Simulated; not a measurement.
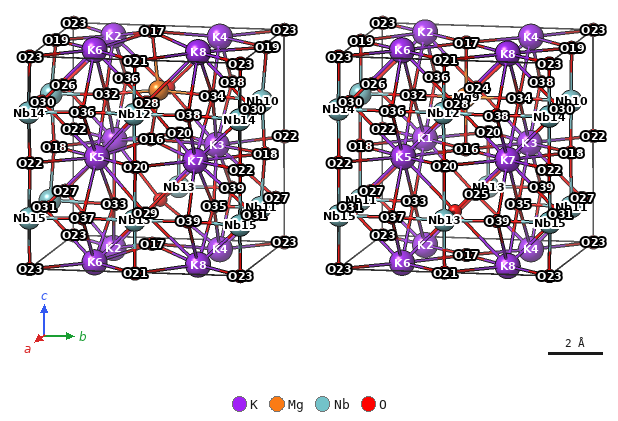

Two geometries of a defect cell of composition K₈MgNb₆O₂₄, drawn at one scale. One is the start of a relaxation, the other its converged end. Style: ball-and-stick. Shown: the cell of the calculation (origin shifted), slightly off an axis.

These are results of an electronic-structure code, DFT, PBEsol, PAW, plane waves, not measurements. Set-up: plane-wave cutoff 420 eV; k-point mesh 1 × 1 × 1; mesh shifted by (0.25, 0.25, 0.25); collinear spin; atoms relaxed in a fixed cell; force threshold 0.03 eV/Å; at most 80 steps.

### Which of the two is the end point?

The left one is the relaxed one. Over 23 geometry steps the energy falls by 1.352 eV per cell of the calculation. The largest force component goes from 1.4 to 0.024 eV/Å. The largest move is that of O16, 0.52 Å along [−1 −1 1]. By element the largest moves are O 0.52 Å, Mg 0.29 Å, K 0.24 Å, Nb 0.14 Å. The cell doesn't change. Among the contacts that change: Nb11–O33 2.014 → 2.389 Å, Nb13–O25 2.018 → 2.377 Å, K1–O16 2.826 → 2.501 Å, K1–Mg9 3.434 → 3.752 Å. Among the angles between lasting bonds that change: O16–Mg9–O17 177.7° → 153.0°, K1–O16–Mg9 90.0° → 113.5°, K3–O16–K5 179.1° → 156.2°.

Limits of the set-up: the periodic images lie only 8.0 Å apart, so the values are limited by the cell's size.

The PBEsol relaxation behind this (39 atoms in its input) took 3 min of wall time on 7 threads of Arm Neoverse V2. Command: `dft run in.yaml --threads 7 --pin off --max-ram 13300MiB --runs-dir r --events-out ev --progress --plain`. The host was shared with other jobs. The program was a development build.
